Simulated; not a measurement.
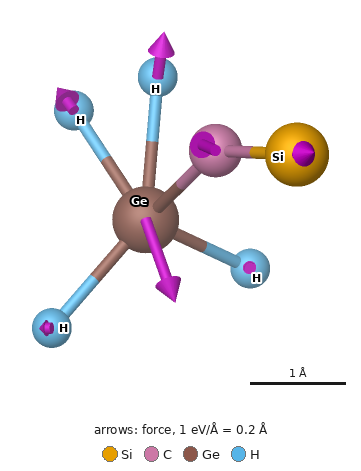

Starting geometry of CH4GeSi with the computed forces as purple arrows. The picture is a ball-and-stick view, seen from a free direction.

The calculation used an electronic-structure code, RKS PBE-D4/def2-SVP. Settings: force threshold 0.03 eV/Å; at most 250 steps.

> Is this structure relaxed? If not, where do the atoms go?

It isn't relaxed: the largest force vector, on the Ge atom, is 5.07 eV/Å. The final displacements have little in common with the starting forces (cosine between the two patterns 0.14). Over 18 geometry steps the energy falls by 4.280 eV. Largest force component: 4.5 eV/Å at the start, 0.0039 eV/Å at the end. The atom that moves furthest after the best rigid fit is an H atom (1.52 Å). Largest moves by element: H 1.52 Å, Si 0.98 Å, C 0.68 Å, Ge 0.12 Å. Some distances before and after: Ge–H 1.510 → 2.646 Å, C–H 1.953 → 1.101 Å, C–Si 1.640 → 1.720 Å, C–Ge 1.907 → 1.965 Å. New bonds form: C–H (1.95 → 1.10 Å). Bonds break: Ge–H (1.51 → 2.65 Å). Among the angles between lasting bonds that change: Si–C–Ge 155.1° → 101.7°, C–Ge–H 106.2° → 112.2°, C–Ge–H 111.5° → 106.2°. Among other motions, groups turn about C–Ge by about 60°.

Timing: the run behind this (7 atoms in its input) took 23 s on 2 threads of Arm Neoverse V2. The command was `dft run in.yaml --threads 2 --pin off --events-out ev --progress --plain --max-ram 4352MiB`. The host was shared, and the program was a development build.
